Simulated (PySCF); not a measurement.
# C3H2F4 (2,3,3,3-tetrafluoropropene) at 4 levels

Wanted: a comparison of 4 runs (HF/STO-3G, HF/def2-SVP, SVWN5/6-31G, MP2/6-31G*) of C3H2F4 (2,3,3,3-tetrafluoropropene). The job is set up through a Python script.

The calculation is run with PySCF 2.14.0.

### 1 Starting point

C3H2F4: 9 atoms, total charge 0, spin state singlet. SMILES: `C=C(F)C(F)(F)F`. The shape is that of a PBE0-D4/def2-TZVP optimisation.

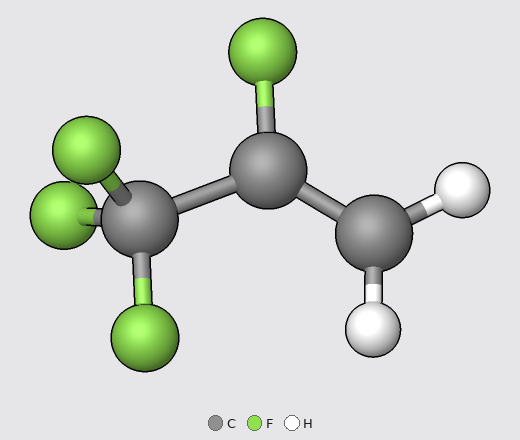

The structure, seen from a chosen angle (carbon grey, fluorine green, hydrogen white).

### 2 Energy and forces at HF/STO-3G (run 1)

run.py reads:

```python
from pyscf import gto

mol = gto.M(
    atom='''
C      0.267018    -1.780500     2.028810
C     -0.065573    -0.993429    -0.305569
F     -0.426700    -2.556988    -2.241215
C     -0.095431     1.718328    -1.162560
F     -2.303387     2.299419    -2.237814
F      0.270798     3.287557     0.770252
F      1.711336     2.142949    -2.872006
H      0.257192    -3.778318     2.460423
H      0.552178    -0.426511     3.527741
''',
    max_memory=1860,
    basis='sto-3g',
    verbose=4,
    unit='bohr',
)

mf = mol.RHF()
mf.conv_tol = 1e-10
mf.kernel()
if not mf.converged:
    mf = mf.newton().run(mf.mo_coeff, mf.mo_occ)

e_tot = mf.e_tot
print('Final energy', e_tot)
grad = mf.nuc_grad_method().kernel()
dip = mf.dip_moment()
pop, q = mf.mulliken_pop()
```

On the command line:

```sh
$ OMP_NUM_THREADS=1 python run.py
```

What it wrote:

```text
PySCF version 2.14.0

[... 63 lines left out ...]
converged SCF energy = -505.48734520739
Final energy -505.48734520739026
[... 11 lines left out ...]
Dipole moment(X, Y, Z, Debye):  0.15896, -0.67375,  1.18404
[... 8 lines left out ...]
pop of  1 C 2px           1.03677
pop of  1 C 2py           0.86122
pop of  1 C 2pz           0.88600
pop of  2 F 1s            1.99897
pop of  2 F 2s            1.93878
pop of  2 F 2px           1.90973
pop of  2 F 2py           1.71296
pop of  2 F 2pz           1.56624
pop of  3 C 1s            1.99295
pop of  3 C 2s            1.08903
pop of  3 C 2px           0.76624
pop of  3 C 2py           0.92014
pop of  3 C 2pz           0.77757
pop of  4 F 1s            1.99900
pop of  4 F 2s            1.94123
pop of  4 F 2px           1.46673
pop of  4 F 2py           1.91838
pop of  4 F 2pz           1.83061
pop of  5 F 1s            1.99899
pop of  5 F 2s            1.94011
pop of  5 F 2px           1.93321
pop of  5 F 2py           1.70380
pop of  5 F 2pz           1.58199
pop of  6 F 1s            1.99900
pop of  6 F 2s            1.94120
pop of  6 F 2px           1.62597
pop of  6 F 2py           1.93541
pop of  6 F 2pz           1.65435
pop of  7 H 1s            0.91274
pop of  8 H 1s            0.91167
 ** Mulliken atomic charges  **
charge of    0C =     -0.14910
charge of    1C =      0.11611
charge of    2F =     -0.12667
charge of    3C =      0.45406
charge of    4F =     -0.15595
charge of    5F =     -0.15810
charge of    6F =     -0.15593
charge of    7H =      0.08726
charge of    8H =      0.08833
```

It took 2.6 s on 1 thread of Intel Xeon at 2.70GHz, shared host; peak memory 0.12 GiB.

### 3 Energy and gradient at HF/def2-SVP (run 2)

mol.xyz reads:

```xyz
9

C      0.141300    -0.942200     1.073600
C     -0.034700    -0.525700    -0.161700
F     -0.225800    -1.353100    -1.186000
C     -0.050500     0.909300    -0.615200
F     -1.218900     1.216800    -1.184200
F      0.143300     1.739700     0.407600
F      0.905600     1.134000    -1.519800
H      0.136100    -1.999400     1.302000
H      0.292200    -0.225700     1.866800
```

run.py reads:

```python
from pyscf import gto, scf

molecule = gto.M(
    atom='mol.xyz',
    max_memory=1860,
    verbose=4,
    basis='def2-svp',
)

mf = scf.RHF(molecule)
mf.conv_tol = 1e-10
mf.kernel()
if not mf.converged:
    mf = mf.newton().run(mf.mo_coeff, mf.mo_occ)

e_tot = mf.e_tot
print('E = %.10f Eh' % e_tot)
grad = mf.nuc_grad_method().kernel()
mf.analyze()
```

On the command line:

```sh
$ OMP_NUM_THREADS=1 python run.py
```

What it wrote:

```text
PySCF version 2.14.0

[... 84 lines left out ...]
Two-electron Energy =                  528.466173145827952
[... 11 lines left out ...]
MO #8   energy= -1.730729330318    occ= 2
[... 9 lines left out ...]
MO #18  energy= -0.738371318712378 occ= 2
[... 9 lines left out ...]
MO #28  energy= -0.423300462154181 occ= 2
[... 9 lines left out ...]
MO #38  energy= 0.558153310457425  occ= 0
[... 9 lines left out ...]
MO #48  energy= 0.870591617766528  occ= 0
[... 9 lines left out ...]
MO #58  energy= 1.48169747863541   occ= 0
[... 9 lines left out ...]
MO #68  energy= 1.85241902260867   occ= 0
[... 9 lines left out ...]
MO #78  energy= 2.36502984727837   occ= 0
[... 9 lines left out ...]
MO #88  energy= 3.34431196476727   occ= 0
[... 9 lines left out ...]
MO #98  energy= 3.54883467834482   occ= 0
[... 9 lines left out ...]
MO #108 energy= 4.29080842122174   occ= 0
[... 81 lines left out ...]
pop of  5 F 3dxy          0.00059
pop of  5 F 3dyz          0.00277
pop of  5 F 3dz^2         0.00134
pop of  5 F 3dxz          0.00072
pop of  5 F 3dx2-y2       0.00075
pop of  6 F 1s            1.99998
pop of  6 F 2s            1.82229
pop of  6 F 3s            0.00397
pop of  6 F 2px           1.75089
pop of  6 F 2py           1.94434
pop of  6 F 2pz           1.76929
pop of  6 F 3px           0.00115
pop of  6 F 3py           0.00284
pop of  6 F 3pz           0.00126
pop of  6 F 3dxy          0.00069
pop of  6 F 3dyz          0.00061
pop of  6 F 3dz^2         0.00098
pop of  6 F 3dxz          0.00289
pop of  6 F 3dx2-y2       0.00100
pop of  7 H 1s            0.85808
pop of  7 H 2s            0.01219
pop of  7 H 2px           0.00013
pop of  7 H 2py           0.00203
pop of  7 H 2pz           0.00023
pop of  8 H 1s            0.85465
pop of  8 H 2s            0.01229
pop of  8 H 2px           0.00021
pop of  8 H 2py           0.00106
pop of  8 H 2pz           0.00131
 ** Mulliken atomic charges  **
charge of    0C =     -0.21154
charge of    1C =      0.28744
charge of    2F =     -0.29784
charge of    3C =      0.87141
charge of    4F =     -0.30234
charge of    5F =     -0.30277
charge of    6F =     -0.30219
charge of    7H =      0.12734
charge of    8H =      0.13048
Dipole moment(X, Y, Z, Debye):  0.31470, -1.09994,  2.28653
```

Wall time 11 s (1 thread of Intel Xeon at 2.70GHz, shared host); peak memory 0.25 GiB.

Run 3 isn't shown in full; the table further down has it.

### 4 Energy and forces at MP2/6-31G(d) (spherical functions) (run 4)

job.py reads:

```python
from pyscf import gto, scf, mp

mol = gto.M(
    atom='''
C      0.141300    -0.942200     1.073600
C     -0.034700    -0.525700    -0.161700
F     -0.225800    -1.353100    -1.186000
C     -0.050500     0.909300    -0.615200
F     -1.218900     1.216800    -1.184200
F      0.143300     1.739700     0.407600
F      0.905600     1.134000    -1.519800
H      0.136100    -1.999400     1.302000
H      0.292200    -0.225700     1.866800
''',
    charge=0,
    basis='6-31g*',
    spin=0,
    verbose=4,
    max_memory=1860,
)

mf = scf.RHF(mol)
mf.conv_tol = 1e-10
mf.kernel()
if not mf.converged:
    mf = mf.newton().run(mf.mo_coeff, mf.mo_occ)

pt = mp.MP2(mf, frozen=7).run()
e_tot = pt.e_tot
print('E = %.10f Eh' % e_tot)
grad = pt.nuc_grad_method().kernel()
mf.analyze()
```

On the command line:

```sh
$ OMP_NUM_THREADS=1 python job.py
```

What it wrote:

```text
PySCF version 2.14.0

[... 95 lines left out ...]
MO #2   energy= -26.344144681287   occ= 2
[... 9 lines left out ...]
MO #12  energy= -1.11049511826615  occ= 2
[... 9 lines left out ...]
MO #22  energy= -0.68575425125886  occ= 2
[... 9 lines left out ...]
MO #32  energy= 0.344944974292191  occ= 0
[... 9 lines left out ...]
MO #42  energy= 0.806698960708334  occ= 0
[... 9 lines left out ...]
MO #52  energy= 1.35003331242149   occ= 0
[... 9 lines left out ...]
MO #62  energy= 1.65792992475648   occ= 0
[... 9 lines left out ...]
MO #72  energy= 2.07102267984663   occ= 0
[... 9 lines left out ...]
MO #82  energy= 2.37772318393666   occ= 0
[... 9 lines left out ...]
MO #92  energy= 2.77464322839562   occ= 0
[... 9 lines left out ...]
MO #102 energy= 3.53644657743974   occ= 0
[... 75 lines left out ...]
pop of  5 F 2px           1.93771
pop of  5 F 2py           1.79676
pop of  5 F 2pz           1.72120
pop of  5 F 3px           0.00152
pop of  5 F 3py           0.00203
pop of  5 F 3pz           0.00099
pop of  5 F 3dxy          0.00121
pop of  5 F 3dyz          0.00483
pop of  5 F 3dz^2         0.00251
pop of  5 F 3dxz          0.00138
pop of  5 F 3dx2-y2       0.00146
pop of  6 F 1s            1.99999
pop of  6 F 2s            1.83134
pop of  6 F 3s            0.00305
pop of  6 F 2px           1.74553
pop of  6 F 2py           1.94218
pop of  6 F 2pz           1.76420
pop of  6 F 3px           0.00095
pop of  6 F 3py           0.00275
pop of  6 F 3pz           0.00110
pop of  6 F 3dxy          0.00141
pop of  6 F 3dyz          0.00123
pop of  6 F 3dz^2         0.00194
pop of  6 F 3dxz          0.00503
pop of  6 F 3dx2-y2       0.00182
pop of  7 H 1s            0.85499
pop of  7 H 2s            0.01060
pop of  8 H 1s            0.85150
pop of  8 H 2s            0.01074
 ** Mulliken atomic charges  **
charge of    0C =     -0.23215
charge of    1C =      0.28904
charge of    2F =     -0.29610
charge of    3C =      0.87512
charge of    4F =     -0.30267
charge of    5F =     -0.30288
charge of    6F =     -0.30253
charge of    7H =      0.13441
charge of    8H =      0.13775
Dipole moment(X, Y, Z, Debye):  0.28773, -1.02489,  2.09469
```

It took 33 s on 1 thread of Intel Xeon at 2.70GHz, shared host; peak memory 0.69 GiB.

### 5 All runs side by side

```
run                             level  integration grid  frozen core orbitals  energy (Eh)  dipole moment (D) of the reference  HOMO energy (eV)  LUMO energy (eV)  wall time
  1                         HF/STO-3G                 –                     –  -505.487345                                1.37             -9.03              7.53      2.6 s
  2                       HF/def2-SVP                 –                     –  -512.094035                                2.56            -11.52              3.49       11 s
  3                       SVWN5/6-31G                 5                     –  -511.164236                                2.19             -7.24             -1.72       16 s
  4  MP2/6-31G* (spherical functions)                 –                     7  -513.539410                                2.35            -11.24              3.89       33 s
```

### 6 Results

| quantity | value |
| --- | --- |
| run 4: total energy | -513.53941 Eh |
| run 4: dipole moment (Hartree–Fock density) | 2.35 D |
| run 4: HOMO energy (Hartree–Fock orbitals) | -11.24 eV |
| run 4: LUMO energy (Hartree–Fock orbitals) | 3.89 eV |
| run 4: HOMO–LUMO gap (Hartree–Fock orbitals) | 15.13 eV |
| run 4: correlation energy (7 core orbitals frozen) | -1043.6 mEh |
| run 4: largest force on an atom | 0.961 eV/Å |

**Reading.** Over runs 1, 2, 3 the dipole moment (its size) runs from 1.37 D (HF/STO-3G) to 2.56 D (HF/def2-SVP). Over runs 1, 2, 3 the HOMO–LUMO gap runs from 5.53 eV (SVWN5/6-31G) to 16.56 eV (HF/STO-3G). The two ends differ in method and basis. In run 1 the basis is minimal, so the values are rough. All runs together took 63 s, the longest 33 s.
